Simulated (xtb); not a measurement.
**Ti₂OF₆: frequency calculation (part 1 of 2)**

The run: frequency calculation of Ti₂OF₆ ([(F)3Ti]2O). Method and program: GFN2-xTB (xtb 6.7.1 later snapshot).

The geometry was optimised with GFN2-xTB.

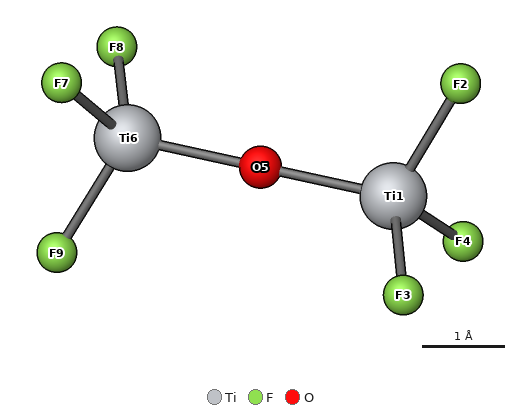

Fig. 1: The structure (ball-and-stick view, seen at a tilt; atoms are numbered from 1 in the order of the input). Sticks mark near contacts. Bond lengths as drawn: F–Ti 1.71 Å and O–Ti 1.70 Å.

Input file (coord)
```
$coord
      3.085204665587     -0.156752782038      0.903175704004  ti
      4.734765497034     -2.268975260577     -0.890930278716  f
      4.547739302479      2.701646954071      0.602595866621  f
      3.391434784082     -1.070095212592      3.980915951398  f
     -0.003779452249     -0.004875493402      0.012169836243  o
     -3.086073939604      0.155467768273     -0.899887580547  ti
     -3.360915707169      0.827832323415     -4.041651749043  f
     -4.624859025625     -2.630612149047     -0.379324724996  f
     -4.683516124534      2.446363851896      0.712955872299  f
$end
```

File detailed.inp
```
$chrg 0
$spin 0
$end
```

Command:
```bash
xtb coord --input detailed.inp --hess --gfn 2 -P 1 > run.log
```

The program's output
```
* xtb version 6.7.1
   ID    Z sym.   atoms
    1   22 ti     1, 6
    2    9 f      2-4, 7-9
    3    8 o      5

           -------------------------------------------------
          |                Calculation Setup                |
           -------------------------------------------------

          program call               : xtb coord --input detailed.inp --hess --gfn 2 -P 1
          coordinate file            : coord
          omp threads                :                     1

molecular fragmentation (1/2 indicates fragments):
111111112
# atoms in fragment 1/2:     8     1
 fragment masses (1/2) :      206.72       19.00
CMA distance (Bohr)    :   5.822
constraining FC (au)   :  0.0500

           -------------------------------------------------
          |                 G F N 2 - x T B                 |
           -------------------------------------------------

      * Hamiltonian:
        H0-scaling (s, p, d)           1.850000    2.230000    2.230000
        zeta-weighting                 0.500000
      * Dispersion:
        s8                             2.700000
        a1                             0.520000
        a2                             5.000000
        s9                             5.000000
      * Repulsion:
        kExp                           1.500000    1.000000
        rExp                           1.000000
      * Coulomb:
        alpha                          2.000000
        third order                    shell-resolved
        anisotropic                    true
        a3                             3.000000
        a5                             4.000000
        cn-shift                       1.200000
        cn-exp                         4.000000
        max-rad                        5.000000

          ...................................................
          :                      SETUP                      :
          :.................................................:
          :  # basis functions                  48          :
          :  # atomic orbitals                  46          :
          :  # shells                           20          :
          :  # electrons                        56          :
          :  max. iterations                   250          :
          :  Hamiltonian                  GFN2-xTB          :
          :  restarted?                      false          :
          :  GBSA solvation                  false          :
          :  PC potential                    false          :
          :  electronic temp.          300.0000000     K    :
          :  accuracy                    1.0000000          :
          :  -> integral cutoff          0.2500000E+02      :
          :  -> integral neglect         0.1000000E-07      :
          :  -> SCF convergence          0.1000000E-05 Eh   :
          :  -> wf. convergence          0.1000000E-03 e    :
          :  Broyden damping             0.4000000          :
          :  net charge                          0          :
          :  unpaired electrons                  0          :
          ...................................................

 iter      E             dE          RMSdq      gap      omega  full diag
   1    -36.4145775 -0.364146E+02  0.777E+00    4.77       0.0  T
   2    -36.4462982 -0.317208E-01  0.434E+00    5.32       1.0  T
   3    -36.4478787 -0.158050E-02  0.135E+00    5.05       1.0  T
   4    -36.4481034 -0.224658E-03  0.564E-01    5.18       1.0  T
   5    -36.4481791 -0.757530E-04  0.172E-01    5.11       1.0  T
   6    -36.4481842 -0.509092E-05  0.839E-02    5.14       1.0  T
   7    -36.4481877 -0.348296E-05  0.622E-03    5.13       5.4  T
   8    -36.4481877 -0.321840E-08  0.416E-03    5.13       8.0  T
   9    -36.4481877 -0.834129E-08  0.215E-03    5.13      15.5  T
  10    -36.4481877 -0.249944E-08  0.665E-04    5.13      50.1  T
  11    -36.4481877 -0.200281E-09  0.884E-05    5.13     377.1  T

   *** convergence criteria satisfied after 11 iterations ***

         #    Occupation            Energy/Eh            Energy/eV
      -------------------------------------------------------------
         1        2.0000           -0.9276267             -25.2420
       ...           ...                  ...                  ...
        22        2.0000           -0.5431460             -14.7798
        23        2.0000           -0.5431321             -14.7794
        24        2.0000           -0.5403550             -14.7038
        25        2.0000           -0.5403507             -14.7037
        26        2.0000           -0.5303813             -14.4324
        27        2.0000           -0.5219179             -14.2021
        28        2.0000           -0.5219148             -14.2020 (HOMO)
        29                         -0.3335124              -9.0753 (LUMO)
        30                         -0.3335081              -9.0752
        31                         -0.3139831              -8.5439
        32                         -0.3139549              -8.5431
        33                         -0.2813440              -7.6558
       ...                                ...                  ...
        46                          1.9137239              52.0751
      -------------------------------------------------------------
                  HL-Gap            0.1884024 Eh            5.1267 eV
             Fermi-level           -0.4277136 Eh          -11.6387 eV

 SCC (total)                   0 d,  0 h,  0 min,  0.013 sec
 SCC setup                      ...        0 min,  0.000 sec (  0.857%)
 Dispersion                     ...        0 min,  0.000 sec (  0.384%)
 classical contributions        ...        0 min,  0.000 sec (  0.147%)
 integral evaluation            ...        0 min,  0.002 sec ( 13.641%)
 iterations                     ...        0 min,  0.008 sec ( 56.389%)
 molecular gradient             ...        0 min,  0.004 sec ( 27.643%)
 printout                       ...        0 min,  0.000 sec (  0.826%)

         :::::::::::::::::::::::::::::::::::::::::::::::::::::
         ::                     SUMMARY                     ::
         :::::::::::::::::::::::::::::::::::::::::::::::::::::
         :: total energy             -36.342667707700 Eh    ::
         :: gradient norm              0.000128580146 Eh/a0 ::
         :: HOMO-LUMO gap              5.126689256584 eV    ::
         ::.................................................::
         :: SCC energy               -36.448177523326 Eh    ::
         :: -> isotropic ES            0.178185279786 Eh    ::
         :: -> anisotropic ES         -0.004796388110 Eh    ::
         :: -> anisotropic XC         -0.000664159396 Eh    ::
         :: -> dispersion             -0.005254704813 Eh    ::
         :: repulsion energy           0.105509815626 Eh    ::
         :: add. restraining           0.000000000000 Eh    ::
         :: total charge              -0.000000000000 e     ::
         :::::::::::::::::::::::::::::::::::::::::::::::::::::

           -------------------------------------------------
          |                Numerical Hessian                |
           -------------------------------------------------
step length          :   0.00500
SCC accuracy         :   0.30000
Hessian scale factor :   1.00000
frozen atoms in %    :   0.00000    0
RMS gradient         :   0.00013
estimated CPU  time      0.01 min

writing file <hessian>, containing the non-mass-weighted Hessian matrix in atomic units (Eₕ/Bohr²).

 projected vibrational frequencies (cm⁻¹)
eigval :       -0.00    -0.00    -0.00     0.00     0.00     0.00
eigval :        7.85    33.21    33.29   138.20   138.24   154.58
eigval :      199.58   199.62   200.88   200.94   207.99   267.62
eigval :      267.66   348.77   558.57   588.66   630.66   630.85
eigval :      635.39   635.58   853.73
           -------------------------------------------------
          |                Property Printout                |
           -------------------------------------------------

    * Orbital Energies and Occupations

         #    Occupation            Energy/Eh            Energy/eV
      -------------------------------------------------------------
         1        2.0000           -0.9276269             -25.2420
       ...           ...                  ...                  ...
        16        2.0000           -0.5460568             -14.8590
        17        2.0000           -0.5460510             -14.8588
        18        2.0000           -0.5446839             -14.8216
        19        2.0000           -0.5446707             -14.8212
        20        2.0000           -0.5442557             -14.8100
        21        2.0000           -0.5442430             -14.8096
        22        2.0000           -0.5431461             -14.7798
        23        2.0000           -0.5431322             -14.7794
        24        2.0000           -0.5403552             -14.7038
        25        2.0000           -0.5403508             -14.7037
        26        2.0000           -0.5303811             -14.4324
        27        2.0000           -0.5219176             -14.2021
        28        2.0000           -0.5219145             -14.2020 (HOMO)
        29                         -0.3335124              -9.0753 (LUMO)
        30                         -0.3335080              -9.0752
        31                         -0.3139830              -8.5439
        32                         -0.3139548              -8.5431
        33                         -0.2813440              -7.6558
        34                         -0.2709439              -7.3728
        35                         -0.2709307              -7.3724
        36                         -0.2502787              -6.8104
        37                         -0.2379521              -6.4750
        38                         -0.2378987              -6.4736
        39                         -0.0127410              -0.3467
       ...                                ...                  ...
        46                          1.9137237              52.0751
      -------------------------------------------------------------
                  HL-Gap            0.1884021 Eh            5.1267 eV
             Fermi-level           -0.4277134 Eh          -11.6387 eV

     #   Z          covCN         q      C6AA      α(0)
     1  22          3.023     1.453    98.115    24.188
     2   9          0.664    -0.376    13.248     4.296
     3   9          0.664    -0.376    13.248     4.296
     4   9          0.664    -0.376    13.247     4.296
     5   8          1.454    -0.649    26.596     6.950
     6  22          3.023     1.453    98.115    24.188
     7   9          0.664    -0.376    13.248     4.296
     8   9          0.664    -0.376    13.247     4.296
     9   9          0.664    -0.376    13.247     4.296

 Mol. C6AA /au·bohr⁶  :       1961.905002
 Mol. C8AA /au·bohr⁸  :      97999.511058
 Mol. α(0) /au        :         81.104374

Wiberg/Mayer (AO) data.
largest (>0.10) Wiberg bond orders for each atom
```

The xtb run behind this (9 atoms in its input) took 0.58 s of wall time on one thread of Arm Neoverse N1. The host was shared, so the time is rough.
